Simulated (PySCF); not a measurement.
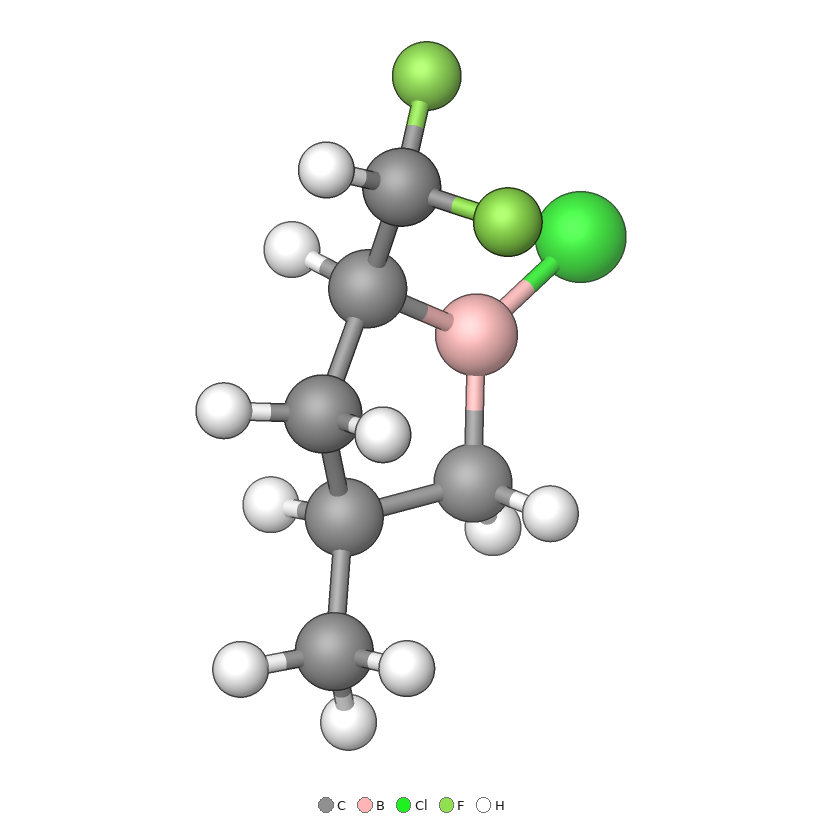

Description:

The molecule is C₆H₁₀BClF₂. SMILES: `C[C@@H]1CB(Cl)[C@H](C(F)F)C1`. Independent rings (smallest set): 1 of 5 members. Among its groups: C–F bond. The point group is C1. Coordination: 6 C tetrahedral; 1 B trigonal planar.

The parts below concern this one geometry. Atoms keep their numbers from picture to picture. Computed geometry: PBE0-D3(BJ)/def2-SVP optimisation. No frequency run is at hand to confirm it as a minimum.

**Shape**

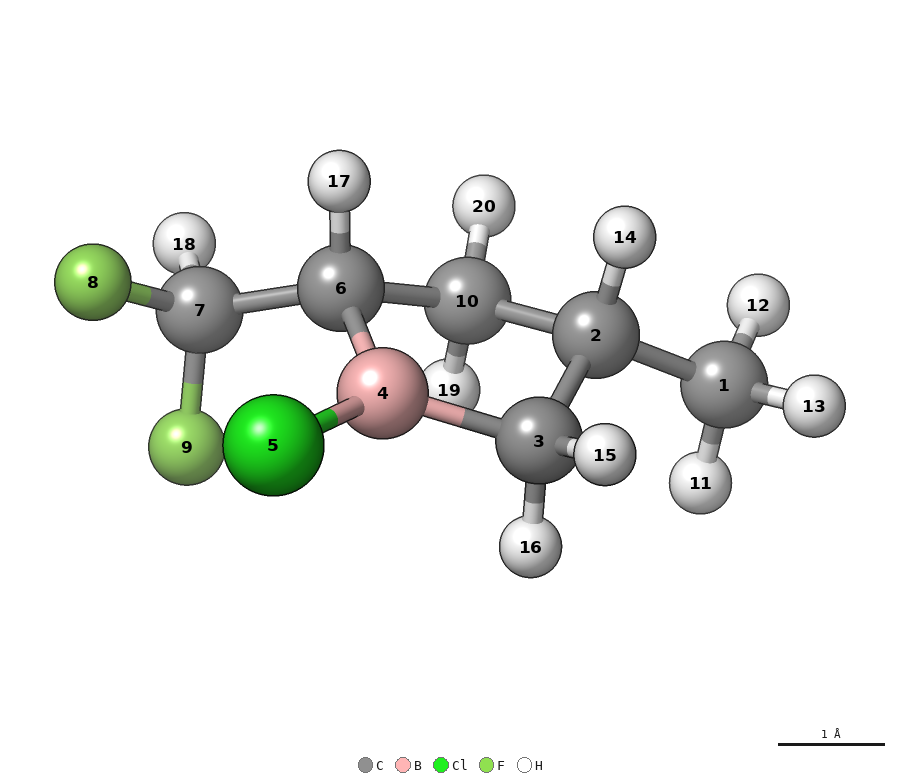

The atoms are numbered. No frequency run is at hand to confirm it as a minimum.

Which atoms are bonded, and how long are the bonds? Leave out bonds to hydrogen.

```
  bond  length (Å)   order
 C1–C2       1.518  single
 C2–C3       1.538  single
C2–C10       1.534  single
 C3–B4       1.562  single
B4–Cl5       1.747  single
 B4–C6       1.588  single
 C6–C7       1.506  single
C6–C10       1.536  single
 C7–F8       1.349  single
 C7–F9       1.361  single
```

**Charges**

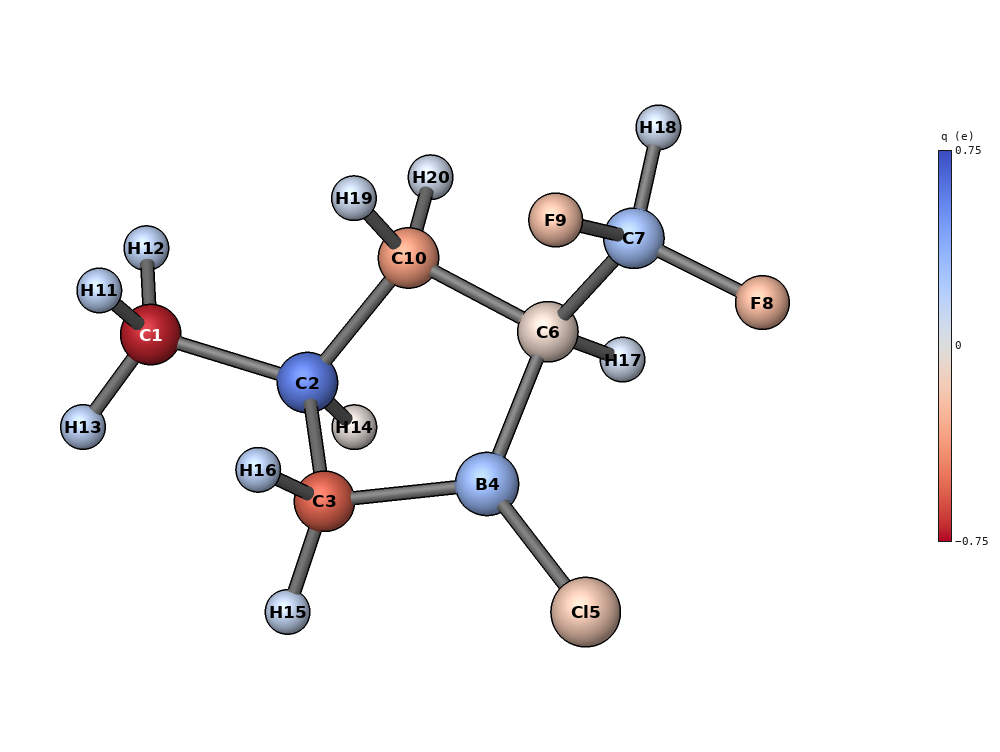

Atoms are coloured by their ESP-fitted charges. No frequency run is at hand to confirm it as a minimum. Level of theory: PBE0/pcSseg-1 in cyclohexane (IEF-PCM) (PySCF 2.14.0).

Give the ESP-fitted charges atom by atom.

| atom | value (e) |
| --- | --- |
| C1 | −0.70 |
| C2 | 0.57 |
| C3 | −0.55 |
| B4 | 0.30 |
| Cl5 | −0.16 |
| C6 | −0.08 |
| C7 | 0.27 |
| F8 | −0.23 |
| F9 | −0.20 |
| C10 | −0.36 |
| H11 | 0.17 |
| H12 | 0.16 |
| H13 | 0.17 |
| H14 | −0.03 |
| H15 | 0.13 |
| H16 | 0.17 |
| H17 | 0.09 |
| H18 | 0.10 |
| H19 | 0.10 |
| H20 | 0.08 |

**Electronic properties**

No frequency run is at hand to confirm it as a minimum. Properties computed with PBE0/pcSseg-1 in tetrahydrofuran (IEF-PCM) (PySCF 2.14.0).

Computed properties:

- dipole moment: 4.03 D
- HOMO energy (Kohn–Sham orbital): −8.01 eV
- LUMO energy (Kohn–Sham orbital): −0.92 eV
- HOMO–LUMO gap: 7.09 eV

**Ring current**

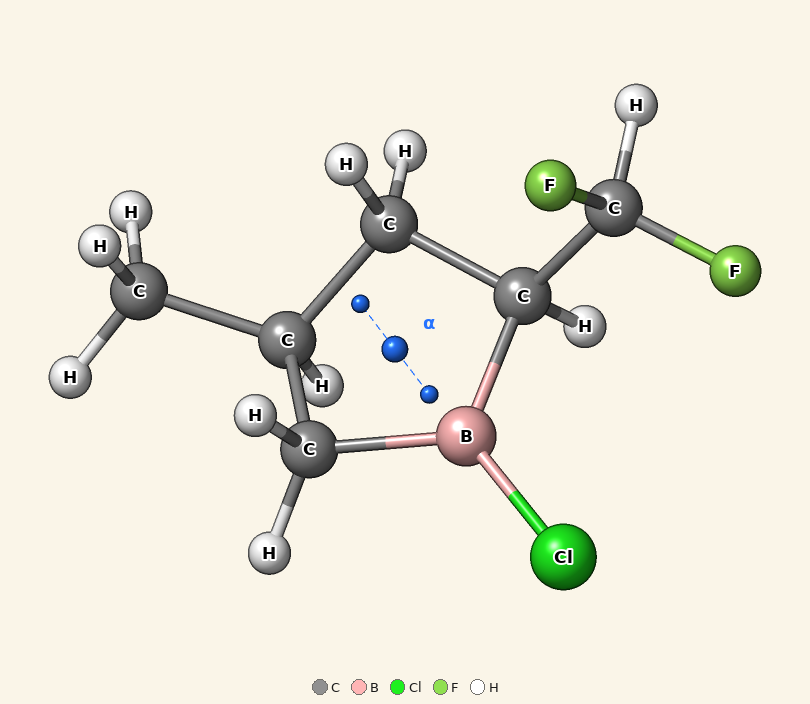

The small points mark where nucleus-independent chemical shifts (NICS) were computed: at the centre of each lettered ring and 1 Å above and below it. No frequency run is at hand to confirm it as a minimum. Properties computed with GIAO PBE0/pcSseg-1 NMR shielding, non-relativistic, IEF-PCM cyclohexane (PySCF 2.14.0).

Give NICS(0), NICS(1) and the out-of-plane component NICS(1)zz for each ring (means of the two sides).

| ring | members | NICS(0) | NICS(1) | NICS(1)zz |
| --- | --- | --- | --- | --- |
| α | C4B | −0.6 | −3.2 | −0.6 |

Values in ppm.

Question: What do the values say about the ring currents?

Answer: Ring α: weak, as in a non-aromatic ring. NICS is one index among several.

Wall-clock times with 20 atoms in the input: PBE0/pcSseg-1 NMR shielding (2 runs), 34 to 37 s each; PBE0-D3(BJ)/def2-SVP geometry optimisation, 2.6 min. They ran on one thread of Intel Xeon 6975P-C. Each time covers all that its run computed. The hosts were shared with other jobs.
